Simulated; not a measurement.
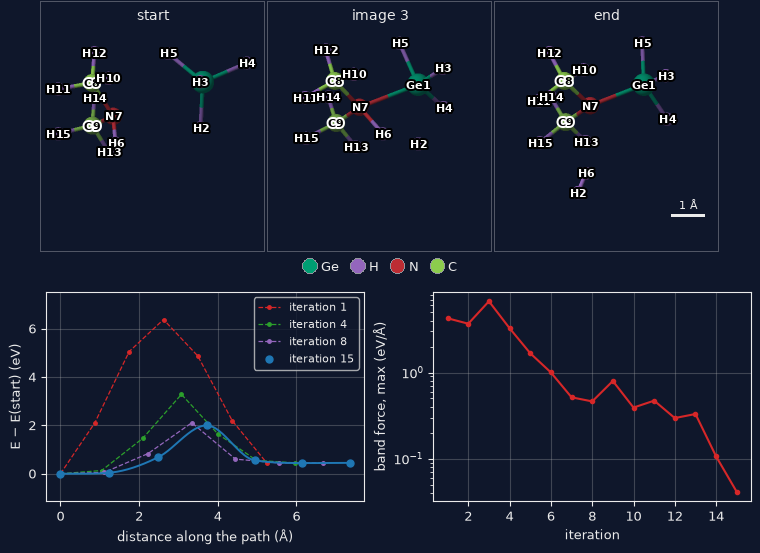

A nudged-elastic-band calculation for C₂H₁₁GeN, made up at the start of GeH₄ and C2H7N. Images are numbered from 0 (start) to 6 (end). The plot follows the band through its iterations. Style: ball-and-stick. Shown from a free direction.

All numbers below come from an electronic-structure code, RKS PBE0-D4/def2-SVP. Run with 5 movable images; climbing image.

### Judge this run.

The run is converged, with reservations. The band converged in 15 iterations. The largest component of the band force went from 4.3 to 0.041 eV/Å. The climbing image converged on the top of the path. The largest force component is 0.41 eV/Å at the start and 0.42 eV/Å at the end; unless such forces sit on atoms held in place, that end is no minimum, and the barrier measured from it can be far off. The first iteration put the highest image at 6.38 eV. Forward barrier 2.00 eV, backward barrier 1.55 eV, with image 3 at the top; the reaction energy is +0.45 eV.

Limits of the set-up: the start holds two separate molecules, 2.7 Å apart at their closest, whose relative position is a soft coordinate.

The run took 2.5 min on 8 threads of Arm Neoverse V2 (shared host).
